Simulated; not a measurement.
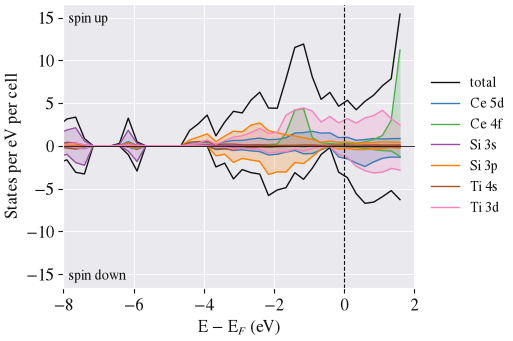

Density of states. Energies are counted from the Fermi level. The partial curves are projected on Löwdin-orthogonalised atomic shells. Spin-down states are drawn negative.

Structure: Ce₃Ti₄Si₄, space group P1 (No. 1), 11 atoms in the cell, a cell with substituted atoms; a = 7.08 Å, b = 4.48 Å, c = 8.58 Å, α = 75.54°, β = 67.89°, γ = 88.88°.

Computed with an electronic-structure code: DFT with PBE, PAW plane waves, Ueff = 2.77 eV on Ce f; Ueff = 2.46 eV on Ti d, spin-polarised, 3×4×3 k mesh, 420 eV cutoff, Fermi-Dirac smearing of 0.1 eV.

### Metal or insulator, and how many states lie at the Fermi level?

It is a metal. The density of states at the Fermi level is about 8.4 per eV and cell (mean within 0.25 eV), or 0.76 per atom.

### How spin-polarised are the states at the Fermi level?

At the Fermi level spin up gives about 5 and spin down about 3.4 states per eV, a polarisation (up − down)/(up + down) of about 0.2.

### Is the cell magnetic? Give the net moment.

The two spin channels differ: the cell has a net moment of 12.2 μB, with spin up in the majority.

### Which states dominate at the Fermi level?

By projected weight, the states within 0.3 eV of the Fermi level are Ti 3d (50 %) and Ce 5d (30 %).

The run may have settled in a state above the lowest, so this need not be the ground state. The structure was built from a prototype or by substitution, so it need not be a known phase.

Timing: the run behind this (11 atoms in its input) needed 8.6 min of wall time on 2 threads (processor not recorded). The program was a development build.
